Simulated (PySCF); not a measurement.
**C4H5ClO2: density, localisation and related maps**

```xyz
12

O     2.6993    0.2121    0.4959
C     1.6431    0.6454    0.1459
C     0.5780   -0.1713   -0.5579
O    -0.4174    0.6265   -1.1950
C    -1.4390    0.2096   -0.2868
C    -0.4805   -0.7705    0.3911
Cl   -0.2053   -0.5208    2.1235
H     1.3379    1.6939    0.3115
H     1.0454   -0.8896   -1.2400
H    -1.7777    1.0303    0.3501
H    -2.2903   -0.2392   -0.8033
H    -0.6923   -1.8272    0.2392
```

Geometry: GFN2-xTB.

All numbers below come from PBE0/pcSseg-1, SCF density, gas phase, non-relativistic (PySCF).

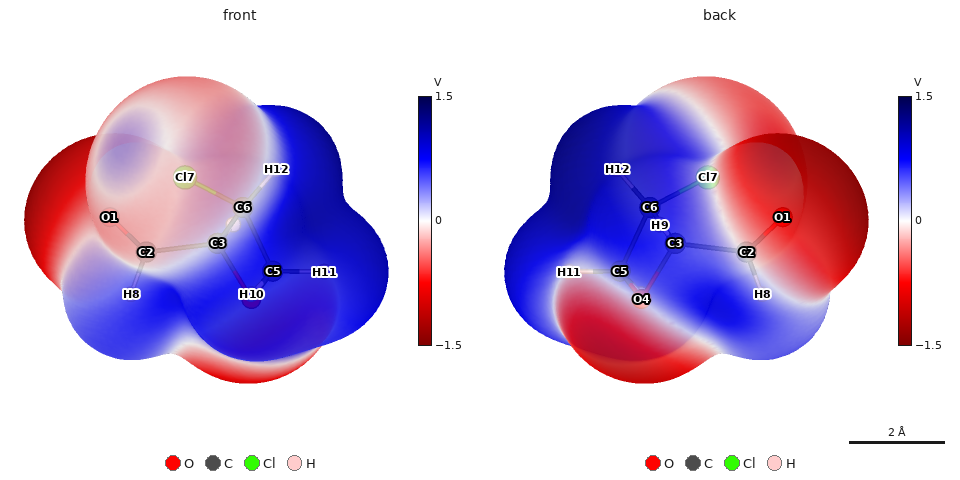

Figure 1. The electrostatic potential painted on the density surface at 0.001 e/bohr³, seen from the front and from behind; the colour scale runs from red (negative) to blue (positive).

Q: Where is the surface potential most negative and most positive?

A: The most negative region (about −1.4 V) lies over O1, the most positive (about +1.3 V) over H12. Cl7 shows a σ-hole: about +0.2 V at the tip opposite its bond, against about −0.2 V on its flanks. O1 is a likely acceptor of a hydrogen bond.

Q: What dipole moment does the calculation give?

A: Its dipole moment is 3.08 D.

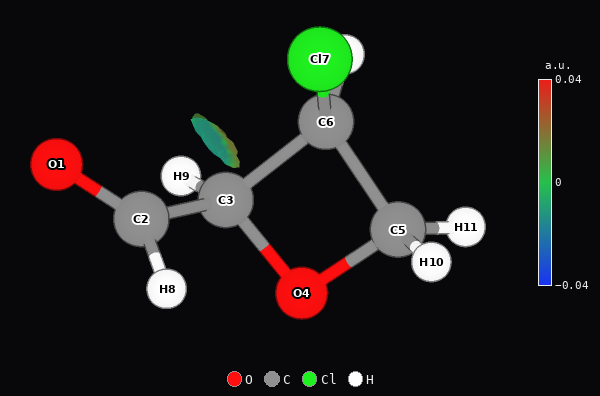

Figure 2. Non-covalent interaction (NCI) plot: the surface where the reduced density gradient is 0.4, for densities under 0.05 a.u., coloured by sign(λ₂)ρ; seen at a tilt.

Q: What holds or crowds the atoms apart from the covalent bonds?

A: Between C2 and C3 on one side and Cl7 on the other: a weak contact, attractive (blue-green) on one side and crowded (olive to red) on the other.

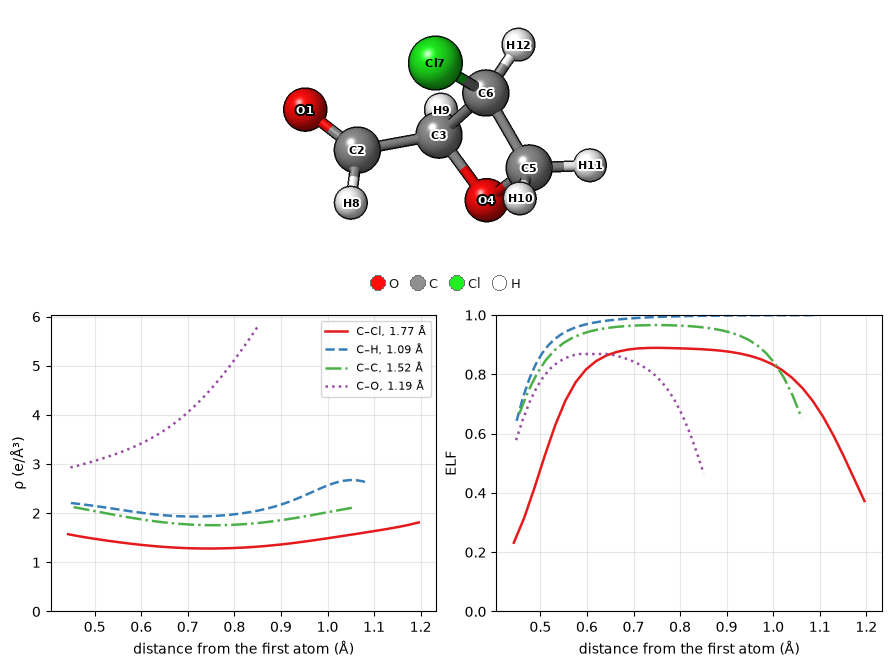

Figure 3. Total electron density and ELF along straight lines between neighbouring atoms. The curves leave out the atomic cores. The structure is drawn too.

Q: What can be read from the curves?

A: C–Cl (1.77 Å): the density is about 1.3 e/Å³ at the midpoint; the ELF peaks at about 0.90 between the atoms (a shared electron pair).
C–H (1.09 Å): ρ is about 2.1 e/Å³ halfway; the ELF climbs to about 1 towards the hydrogen, as it does in any bond to H (an ordinary covalent bond to hydrogen).
C–C (1.52 Å): ρ is about 1.8 e/Å³ halfway; the ELF peaks at about 0.95 between the atoms, as expected for a shared electron pair.
C–O (1.19 Å): the density is about 3.4 e/Å³ at the midpoint; the ELF peaks at about 0.85 between the atoms; a multiple bond.

Time and hardware: the PBE0/pcSseg-1 NMR shielding run behind this (12 atoms in its input) took 33 s of wall time on one thread of Arm Neoverse N1, with a peak memory of 0.73 GiB. The host was shared with other jobs, which can slow a run.
